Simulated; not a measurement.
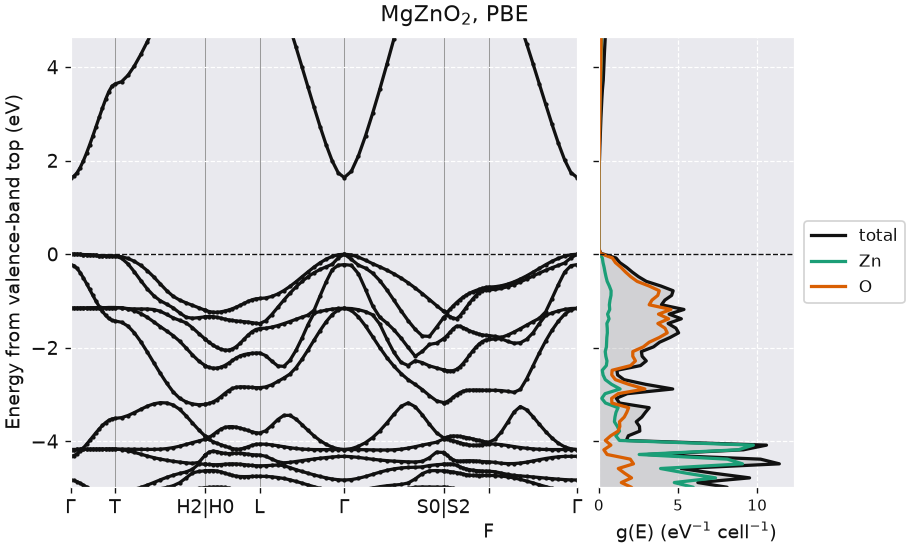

Band structure and density of states. Energies are counted from the top of the valence band. The partial curves are projected on Löwdin-orthogonalised atomic shells.

Which Bravais lattice do the labels of the path belong to?

A rhombohedral lattice: the path Γ–T–H2|H0–L–Γ–S0|S2–F–Γ runs through the special points of its Brillouin zone.

This input was run:

```
crystal:
  lattice:
    - [1.634412322, 0.9436283941, 5.2985256572]
    - [-1.634412322, 0.9436283941, 5.2985256572]
    - [0.0, -1.8872567882, 5.2985256572]
  atoms:
    - { symbol: Mg, position: [0.4985980409, 0.4985980409, 0.4985980409] }
    - { symbol: Zn, position: [0.0008740613, 0.0008740613, 0.0008740613] }
    - { symbol: O, position: [0.1264318433, 0.1264318433, 0.1264318433] }
    - { symbol: O, position: [0.6240960545, 0.6240960545, 0.6240960545] }
basis:
  ecutwfc: 420
kpoints:
  mp_grid: { grid: [12, 12, 12] }
  band_path:
    path:
      - [[0.0, 0.0, 0.0], [-0.5, -0.5, -0.5], [-0.5, -0.18781132, -0.81218868]]
      - [[-0.18781132, 0.18781132, -0.5], [0.0, 0.0, -0.5], [0.0, 0.0, 0.0], [0.0, 0.34390566, -0.34390566]]
      - [[-0.34390566, 0.0, -0.65609434], [-0.5, 0.0, -0.5], [0.0, 0.0, 0.0]]
    npoints: 14
hamiltonian:
  xc: pbe
scf:
  occupations: { method: gaussian, width: 0.02 }
  n_extra_bands: 10
output:
  forces: true
  stress: true
  eigenvalues: true
  populations: true
  dos: { projected: true, de: 0.02, nscf_kmesh: { grid: [18, 18, 18] } }
  bader: true
  write_density: true
  write_potential: true
  elf: true
  volumetric_format: npy
```

Launched with:
```bash
dft run input.yaml --threads 1 --pin off --max-ram 2560MiB --backend cpu --events-out ev --progress --plain --runs-dir out
```

What does the band structure say about the gap?

The bands leave a gap. The gap along this path is 1.64 eV and direct: both edges lie at Γ.

Which states form the top of the valence band?

By projected weight, the top eV of the valence band is O (80 %) and Zn (20 %).

Where is the tallest peak in the window, and which states make it?

The tallest peak in the window is at −4.5 eV; by projected weight it is Zn (80 %) and O (20 %).

What are the direct gaps at T and Γ?

The direct gaps are 3.68 eV at T and 1.64 eV at Γ.

The structure is an invented one, so it need not be a known or stable phase.

Run time: the PBE single point behind this (4 atoms in its input) needed 2.1 min (wall time) on one thread of Intel Xeon at 2.7 GHz, with a peak memory of 0.69 GiB. The host was shared with other jobs. The program was a development build.
